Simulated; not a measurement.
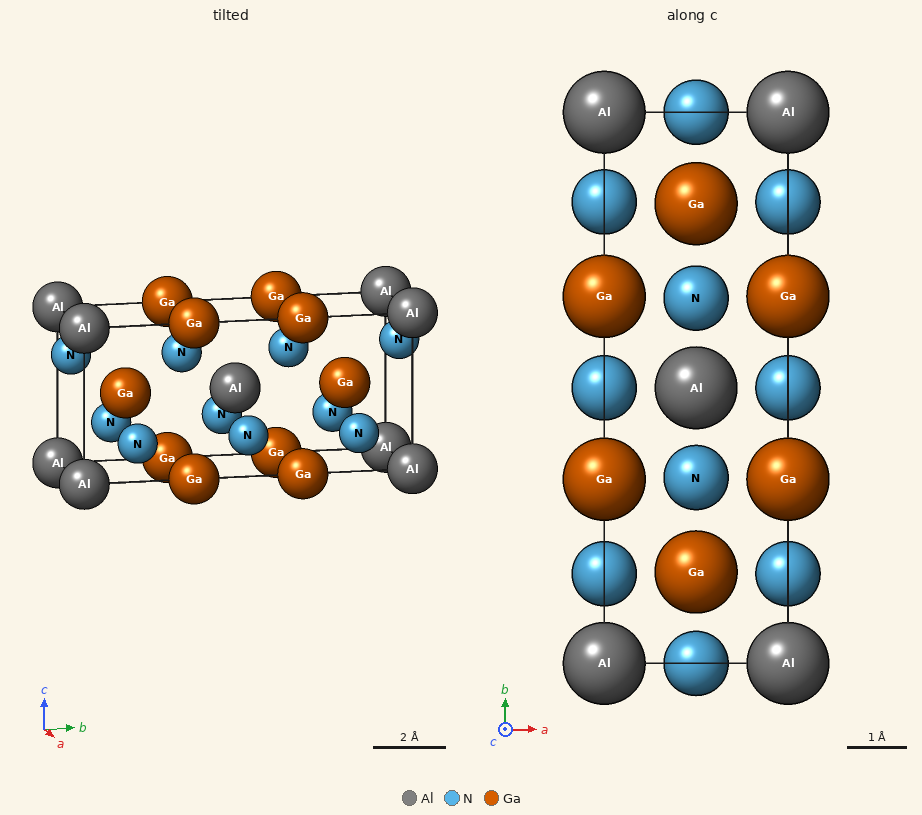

This spheres-only model is shown slightly off an axis and along the c axis. The frame is the conventional unit cell; atoms at its boundary are shown with their periodic copies.

AlGa$_{2}$N$_{3}$, space group Imm2 (No. 44), a = 3.151 Å, b = 9.453 Å, c = 4.451 Å, α = 90.00°, β = 90.00°, γ = 90.00°. The starting point was a structure type filled with these elements by a generator (whether the compound takes this form wasn't checked). Earlier steps of the study may have refined or changed the cell and positions. A calculation with the program used it as input.

This one geometry was computed with an electronic-structure code (DFT, plane waves, PAW) at five levels of theory: HSE06, PBE, PBE0, r2SCAN and PBE with spin-orbit coupling. It was relaxed beforehand with r2SCAN.

Which level gives the highest pressure at this volume, and what does that say about its equilibrium volume?

Answer. Highest: PBE (5.7 GPa) and PBE with spin-orbit coupling (5.7 GPa), which points to the largest equilibrium volume. Lowest, with the smallest volume: HSE06 (-0.2 GPa), PBE0 (-0.4 GPa) and r2SCAN (0.0 GPa). Levels within 0.5 GPa of each other can't be told apart.

How does the band gap change with the level of theory?

Answer. PBE with spin-orbit coupling: a gap of 2.48 eV, direct; PBE: a gap of 2.48 eV, direct; r2SCAN: a gap of 2.96 eV, direct; HSE06: a gap of 3.76 eV, direct; PBE0: a gap of 4.46 eV, direct.

Collect the results in a table.

Answer.
| level | cutoff (eV) | k-mesh of the run's cell | gap (eV) | pressure (GPa) |
| --- | --- | --- | --- | --- |
| HSE06 | 420 | 6×6×6 | 3.76 | -0.2 |
| PBE | 420 | 10×10×10 | 2.48 | 5.7 |
| PBE0 | 420 | 6×6×6 | 4.46 | -0.4 |
| r2SCAN | 500 | 10×10×10 | 2.96 | 0.0 |
| PBE with spin-orbit coupling | 420 | 10×10×10 | 2.48 | 5.7 |

Gaps are taken on the k-mesh, the band path or extra points of each run.

Cost: 5 timed runs behind this (inputs of 6 atoms) took 13 s to 2.9 min of wall time each (median 71 s), on 4 threads of Arm Neoverse V1. For example: PBE band structure, 13 s; r2SCAN single point, 26 s; PBE0 single point, 2.8 min; HSE06 single point, 2.9 min. Launch command: `dft run input.yaml --threads 4 --pin off --max-ram 6451MiB --backend cpu --events-out ev --progress --plain --runs-dir out`. This isn't a like-for-like benchmark. The hosts were shared with other jobs. The program was a development build.
